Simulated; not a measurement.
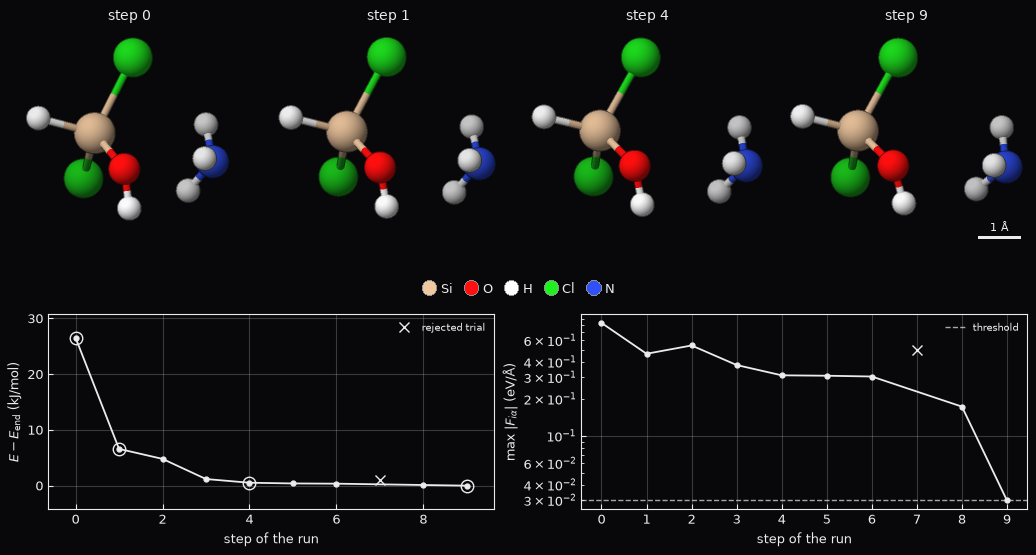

Frames of a relaxation of SiNH5OCl2, marked on the history of the run. Style: ball-and-stick. Shown at a tilt.

The run was meant to prepare an end point of a later path (reaction) calculation, from a guessed geometry; whether the relaxed structure still is that end point isn't judged here.

The calculation used an electronic-structure code, RKS B3LYP/def2-SVP. (no spin polarisation; force threshold 0.03 eV/Å; at most 50 steps)

> What happens along the run?

The atom that moves furthest after the best rigid fit is an H atom (0.46 Å). By element the largest moves are H 0.46 Å, N 0.43 Å, Si 0.35 Å, Cl 0.29 Å, O 0.21 Å. Near-neighbour distances that change, for instance: O–Si 1.666 → 1.649 Å, H–N 1.033 → 1.022 Å, Cl–Si 2.068 → 2.061 Å, Cl–Si 2.080 → 2.074 Å. Among the angles between lasting bonds that change: H–N–H 110.8° → 105.9°, H–N–H 109.8° → 105.0°, H–N–H 109.4° → 104.7°. After 8 accepted moves (9 points after the start) the energy has fallen by 26.5 kJ/mol. The largest force component goes from 0.83 to 0.03 eV/Å. The line search rejected the trial step at point 7 of the run, counted from 0. Cost: 33 s on 2 threads of Arm Neoverse V1, on a shared host, peak memory 0.25 GiB. From step 0 to 1: the N atom moves most (0.19 Å), energy −20.0 kJ/mol. From step 1 to 4: N and H atoms move most (0.21 Å), energy −6.07 kJ/mol. From step 4 to 9: H atoms move most (0.10 Å), energy −0.53 kJ/mol.

| step | E − E(0), kJ/mol | largest force component, eV/Å | note |
| --- | --- | --- | --- |
| 0 | 0.00 | 0.8323 |  |
| 1 | -19.95 | 0.4667 |  |
| 2 | -21.74 | 0.5451 |  |
| 3 | -25.36 | 0.3778 |  |
| 4 | -26.02 | 0.3115 |  |
| 5 | -26.15 | 0.3091 |  |
| 6 | -26.19 | 0.3046 |  |
| 7 | -25.62 | 0.5016 | rejected |
| 8 | -26.43 | 0.1732 |  |
| 9 | -26.54 | 0.0298 |  |

Limits of the set-up: the start holds two separate molecules, 2.2 Å apart at their closest, whose relative position is a soft coordinate and is computed without a dispersion correction.
